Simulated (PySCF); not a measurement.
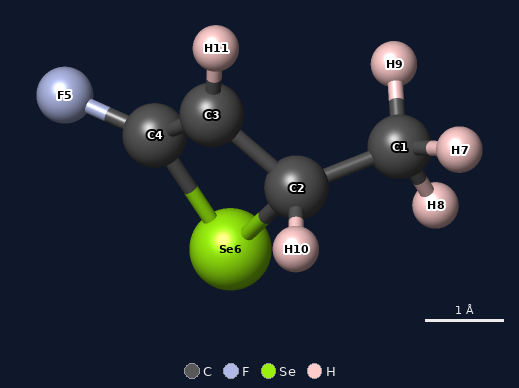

**Figure 1.** The structure (ball-and-stick view, seen at a tilt; atoms are numbered from 1 in the order of the input). Bond lengths as drawn: C–C 1.34 to 1.47 Å, C–F 1.34 Å, C–H 1.05 to 1.31 Å and C–Se 1.94 to 2.00 Å.

**C$_{4}$H$_{5}$FSe: excited-state calculation**

System: C$_{4}$H$_{5}$FSe, SMILES C[C@H]1C=C(F)[Se]1.
Method: TDDFT wB97X-D/def2-SVPD, vertical, gas phase, core orbitals frozen in the response (PySCF 2.14.0).

The geometry comes from this level: GFN2-xTB, normal-mode sample at 300 K. It belongs to a series of runs on one base structure; here: normal-mode sample 2 at 300 K.

Input
```
{"job": {"kind": "uv", "xc": "wB97X-D", "basis": "def2-SVPD", "nstates": 5, "ntriplets": 2}, "charge": 0, "multiplicity": 1}
C     -1.409219    -0.097291    -0.230749
C     -0.103935     0.541804    -0.081404
C      0.881753    -0.058400     0.827334
C      1.786200    -0.408170    -0.095993
F      2.964206    -1.032424     0.029340
Se     1.026903     0.339169    -1.718254
H     -2.325512     0.491934     0.500572
H     -1.706990     0.100797    -1.339679
H     -1.318562    -1.273948    -0.065189
H     -0.152712     1.585705     0.052818
H      0.678124    -0.402213     1.843091
```

The first line tells a small driver script what to run in PySCF; the rest is the geometry in Å.

Hardware: 1 CPU thread, shared host.

Command:
```bash
OMP_NUM_THREADS=1 python <driver script> task.json out
```

Log
```
coarse grid: 45712 points
cycle   1  E = -2656.1828874410  dE =  2.754e-02  |g| = 5.137e-01  |ddm| = 4.663e+00
cycle   2  E = -2656.1787407100  dE =  4.147e-03  |g| = 5.901e-01  |ddm| = 1.278e+00
cycle   3  E = -2656.2434923777  dE = -6.475e-02  |g| = 4.862e-02  |ddm| = 7.192e-01
cycle   4  E = -2656.2440980918  dE = -6.057e-04  |g| = 1.625e-02  |ddm| = 1.217e-01
cycle   5  E = -2656.2441815558  dE = -8.346e-05  |g| = 6.484e-03  |ddm| = 4.410e-02
cycle   6  E = -2656.2441945129  dE = -1.296e-05  |g| = 1.796e-03  |ddm| = 1.680e-02
cycle   7  E = -2656.2441964159  dE = -1.903e-06  |g| = 7.494e-04  |ddm| = 6.283e-03
final grid: 96376 points
cycle   8  E = -2656.2437311789  dE = -1.371e-06  |g| = 6.534e-04  |ddm| = 1.704e-02
cycle   9  E = -2656.2437312546  dE = -7.572e-08  |g| = 5.953e-04  |ddm| = 2.817e-03
cycle  10  E = -2656.2437313307  dE = -7.610e-08  |g| = 1.010e-04  |ddm| = 8.495e-04
cycle  11  E = -2656.2437313383  dE = -7.612e-09  |g| = 4.235e-05  |ddm| = 4.782e-04
cycle  12  E = -2656.2437313397  dE = -1.388e-09  |g| = 2.549e-05  |ddm| = 1.585e-04
cycle  13  E = -2656.2437313400  dE = -3.511e-10  |g| = 6.631e-06  |ddm| = 8.901e-05
```

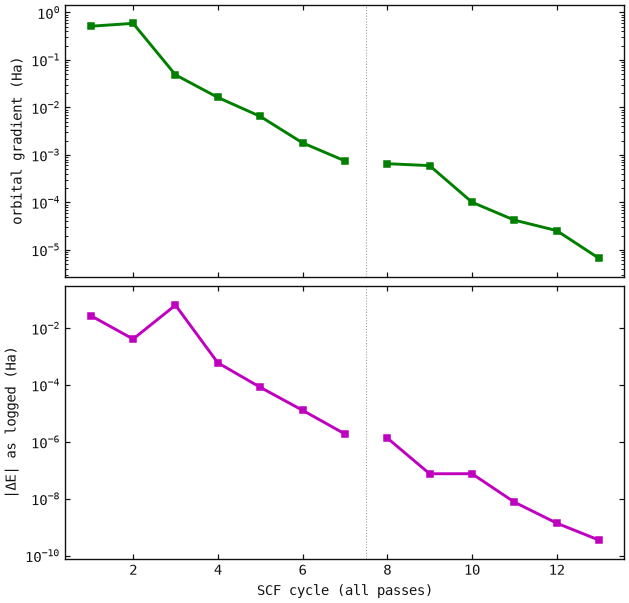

**Figure 2.** Convergence of the self-consistent field: orbital gradient and size of the energy change against the SCF cycle. The dotted line marks the change from a coarse to the final integration grid. The first 7 cycles use a coarse grid, the final grid takes over at cycle 8, and the field converges after 13 cycles in all.

```
converged SCF energy = -2656.2437313400

Static polarisability (au): isotropic 75.890, principal 59.183 77.254 91.233

Singlet excitations
state   eV       nm        f      main configurations
  1   3.4789    356.4   0.00045   H->L 0.96
  2   5.5310    224.2   0.04079   H->L+1 0.67, H-1->L 0.25
  3   5.6099    221.0   0.02100   H-1->L 0.69, H->L+1 0.22
  4   5.9093    209.8   0.04863   H->L+2 0.84
  5   6.4731    191.5   0.00829   H->L+3 0.71, H->L+6 0.11

Triplet excitations (Tamm-Dancoff, eV): 3.0877 4.0275
```

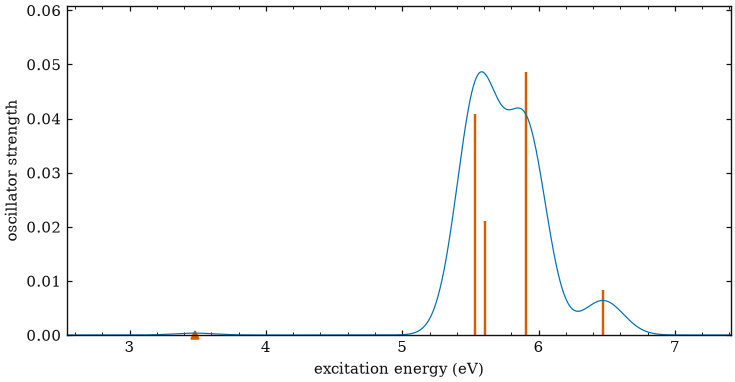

**Figure 3.** Computed excitations as sticks (degenerate states added up, dark ones marked on the axis), with a Gaussian envelope of 0.35 eV full width at half maximum, scaled to the tallest. Of the 5 states the lowest lies at 3.48 eV (f = 0.000); the strongest line is at 5.91 eV, or 210 nm (f = 0.049).

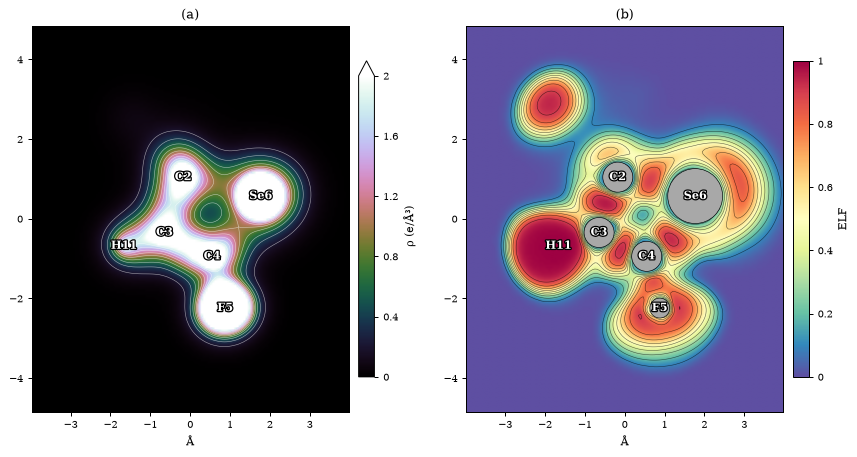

**Figure 4.** (a) total electron density; (b) ELF on the plane of atoms C2, Se6 and C4. Grey discs, where drawn, cover atomic cores. The plane passes through C, F, Se and H nuclei. C–C (1.34 Å): ρ at the midpoint is about 2.3 e/Å³; the ELF peaks at about 0.90 between the atoms; a multiple bond by its length, whose ELF region spreads away from the axis. C–Se (1.94 Å): ρ at the midpoint is about 0.99 e/Å³; the ELF peaks at about 0.90 between the atoms (a covalent bond).

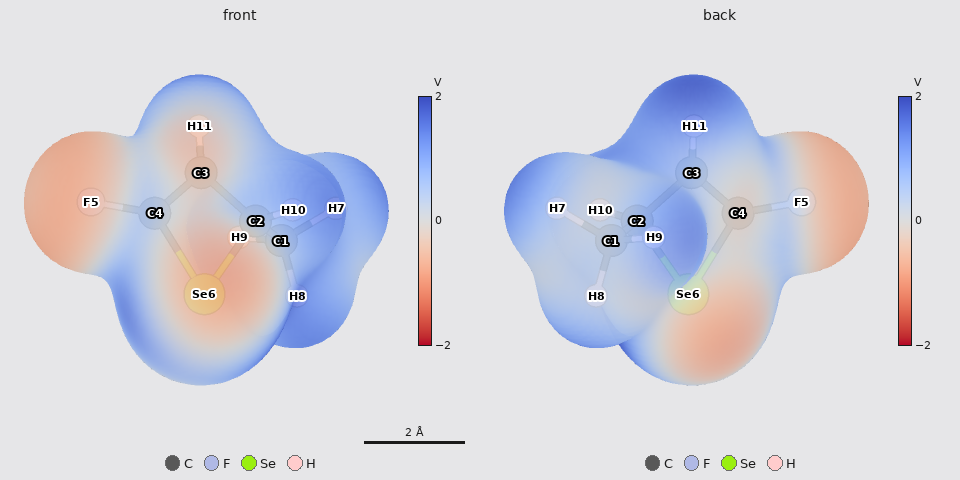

**Figure 5.** The molecular electrostatic potential painted on the density surface at 0.004 e/bohr³, seen at a tilt and from behind; red is negative and blue positive.

Results in brief

```csv
quantity,value
outcome,converged
total energy,−2656.243731 hartree
HOMO,−8.22 eV
LUMO,0.39 eV
dipole moment,2.27 D
mean polarisability,75.89 a.u.
lowest singlet excitation,3.48 eV
wall time,54 s
peak memory,0.8 GiB
```

Spin–orbit coupling is left out, which matters for the heavy atoms.
